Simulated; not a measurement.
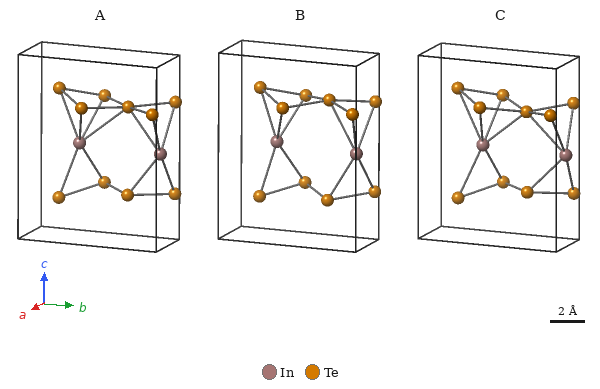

3 geometries from one relaxation of a crystal of InTe4 (a generated structure, set up in P1) (coarse preliminary run), in shuffled order. A ball-and-stick model of the cell of the calculation, seen slightly off an axis.

The calculation used DFT PBE, scalar-relativistic, plane waves, PAW. Set-up: plane-wave cutoff 420 eV; k-point mesh 4 × 2 × 2; occupations gaussian; smearing width 0.1 eV; no spin polarisation; cell and atoms relaxed; force threshold 0.04 eV/Å; at most 70 steps.

Question: Put them in the order of the run, from the start to the converged end.

Answer: B, A, C. They are steps 0, 2, 6, at +23.6 meV per atom, +5.4 meV per atom relative to the last. After 5 accepted moves (6 points after the start) the energy has fallen by 23.6 meV per atom. Largest force component: 0.25 eV/Å at the start, 0.024 eV/Å at the end. The pressure goes from −0.03 to 0.00 GPa. The SCF was repeated once at an unchanged geometry on a basis and grid sized afresh for the cell, which shifted the energy by less than 0.05 meV per atom at most. A Te atom moves most relative to the cell: 0.62 Å along [0 −1 −3]. Largest moves by element: Te 0.62 Å, In 0.56 Å. The volume changes by −0.9 %, with a 4.280 → 4.283 Å (+0.1 %), b 8.622 → 8.660 Å (+0.4 %), c 11.218 → 11.061 Å (−1.4 %), α 91.8° → 91.9°, β 90.6° → 90.0°. Some distances before and after: In–Te 4.271 → 3.478 Å, In–Te 3.772 → 3.403 Å, In–Te 3.382 → 3.686 Å, In–Te 3.494 → 3.647 Å. Among the angles between lasting bonds that change: In–Te–Te 135.7° → 114.4°, In–Te–Te 135.2° → 114.4°, In–Te–Te 81.8° → 63.8°. The space group stays P1 (No. 1).

Time and hardware: the PBE cell relaxation behind this (10 atoms in its input) needed 2 min of wall time on one thread of Intel Xeon 6975P-C (Granite Rapids), with a peak memory of 0.79 GiB. The command was `dft run input.yaml --threads 1 --pin off --max-ram 2560MiB --backend cpu --events-out ev --progress --plain --runs-dir out`. The host was shared with other jobs. The program was a development build.
